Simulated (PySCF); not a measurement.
```xyz
12
charge 0, multiplicity 1
O     1.4137    0.6693    0.8118
C     1.0657   -0.6571    0.5041
C     0.0048   -0.7463   -0.5861
Si   -1.4279    0.4594   -0.2960
H     1.7675    1.0801    0.0154
H     1.9567   -1.2581    0.2330
H     0.6702   -1.0866    1.4384
H    -0.3917   -1.7735   -0.6533
H     0.4419   -0.5271   -1.5776
H    -2.5698    0.0867   -1.1895
H    -1.0448    1.8666   -0.6180
H    -1.8897    0.3857    1.1232
```

Work out the structure from the coordinates.

It has 12 atoms: 2 carbon, 8 hydrogen, 1 oxygen and 1 silicon (C₂H₈OSi). As SMILES it reads `OCC[SiH3]`. It has no ring. Among its groups: alcohol, Si–H bond. The point group is C1. Coordination: 1 O bent; 2 C tetrahedral; 1 Si tetrahedral.

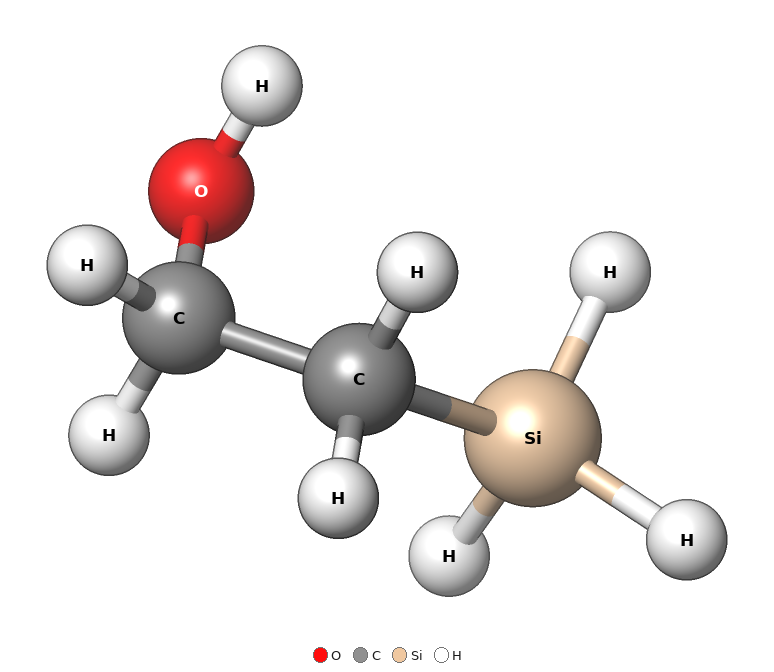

Simulated data, not a measurement (program: PySCF).

Cost: the TDDFT PBE0/aug-cc-pVDZ run behind this (12 atoms in its input) took 15 s of wall time on one thread (processor not recorded).
